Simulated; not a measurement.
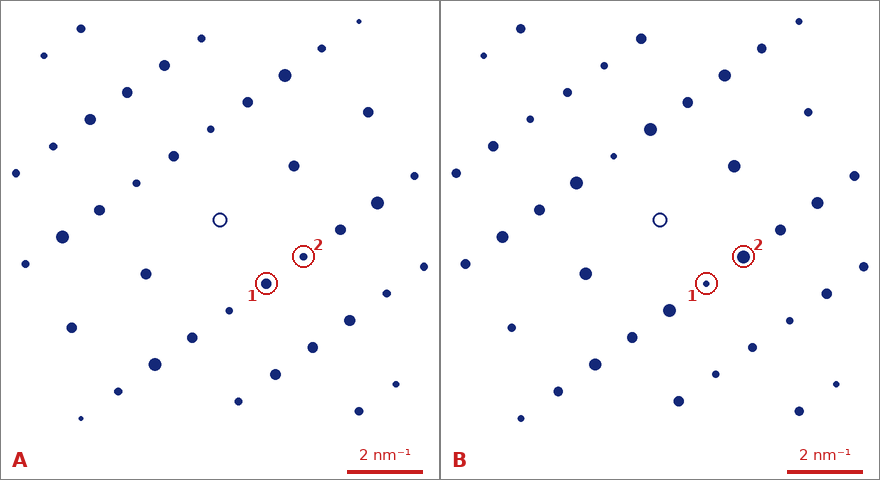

Kinematic electron diffraction patterns (120 kV, B = 0.5 Å², same scale) along [010] of the run's own cell, for the start and the end of one relaxation of LiBP4 with DFT, PAW plane waves, r2scan. k mesh 3×5×5. The start is a generated model structure, and the relaxation ends in the nearest stationary point of its symmetry, not necessarily the ground state. Spot 1 is 0 0 -1 and spot 2 is -1 0 -1 in both.

Start structure:

```
P Li B
1.0
    -8.17606    0.00000    0.00000
     0.00000   -3.36390    3.35433
     0.00000    3.36390    3.35433
P Li B
8 2 2
Direct
  0.75000 0.19602 0.75490
  0.25000 0.75490 0.19602
  0.90376 0.82263 0.47225
  0.09624 0.47225 0.82263
  0.59624 0.82263 0.47225
  0.40376 0.47225 0.82263
  0.75000 0.23990 0.25086
  0.25000 0.25086 0.23990
  0.00000 0.00000 0.00000
  0.50000 0.00000 0.00000
  0.75000 0.01600 0.48496
  0.25000 0.48496 0.01600
```

Which pattern belongs to the start structure, and which to the relaxed one?

B is the start: its cell gives d(1) = 4.750 Å, d(2) = 4.107 Å and an angle of 30.2°. The spot positions hardly differ, so the intensities decide: those computed from the start structure match B, and A is the relaxed structure.

Name reflections whose intensity changes strongly on relaxation.

1 0 1 goes from 100 to 12 % of the strongest spot; 0 0 1 goes from 4.5 to 40 % of the strongest spot; 1 0 2 goes from 10 to 55 % of the strongest spot.

Summarise the relaxation behind the change.

The cell was held fixed; with the mean shift removed, the atoms moved by up to 0.80 Å relative to the cell; the space group stayed Ama2 (No. 40); the free energy fell by 1700 meV an atom.

Cost: the run behind this (12 atoms in its input) needed 7.8 min of wall time on 2 threads of Arm Neoverse N1, with a peak memory of 0.85 GiB. Command: `dft run input.yaml --threads 2 --pin off --max-ram 2560MiB --backend cpu --events-out ev --progress --plain --runs-dir out`. The host was shared, and the program was a development build.
